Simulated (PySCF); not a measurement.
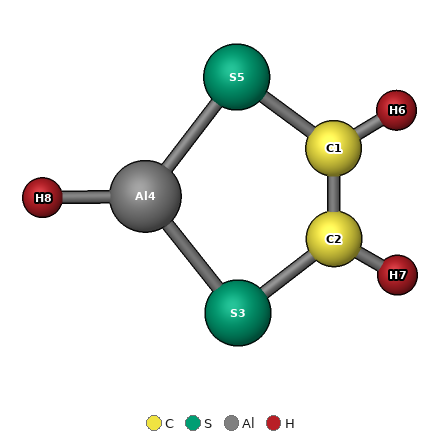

C₂H₃AlS₂, SMILES C1=C[S][AlH][S]1, singlet. Vertical core-electron binding energies by ΔSCF (SCAN, pcX-2 on the ionised atom, pcseg-1 elsewhere, spin-free X2C; PySCF, at a GFN2-xTB geometry (no frequency check)), gas phase, against the vacuum level. One atom of each kind was ionised; within a panel, areas follow the number of like atoms and 2j + 1 (2p levels are split by first-order spin-orbit coupling, an approximation), each panel is scaled alone, Gaussians of 1.0 eV full width. Only the regions named are shown. Lines closer than the width merge in the curve.

Predict the Al 2p, S 2p and C 1s photoelectron lines.

```
   level   atoms  binding energy (eV)
Al 2p1/2     Al4                 81.2
Al 2p3/2     Al4                 80.7
 S 2p1/2  S3, S5                170.3
 S 2p3/2  S3, S5                169.1
    C 1s  C1, C2                290.9
```

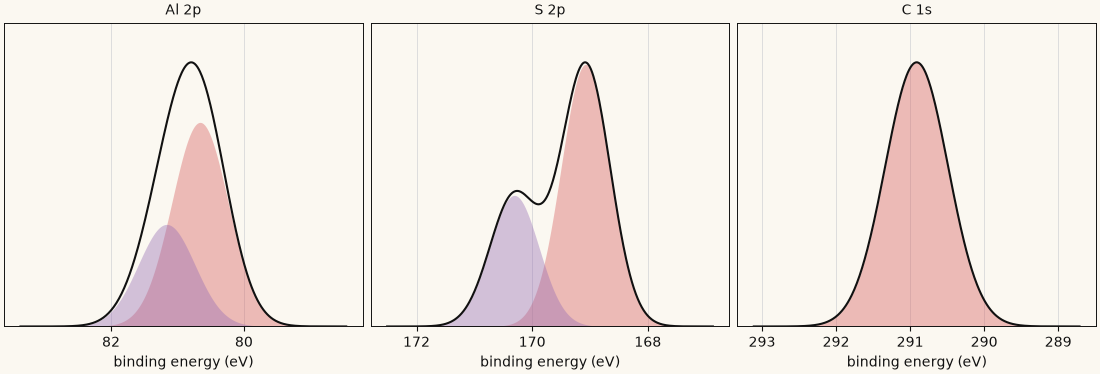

Caveats: the tight-binding geometry is rougher than a DFT one and adds to the error.

Cost: the PySCF run behind this (8 atoms in its input) took 51 s (wall time) on one thread of Arm Neoverse N1, with a peak memory of 0.45 GiB. The host was shared with other jobs, which can slow a run.
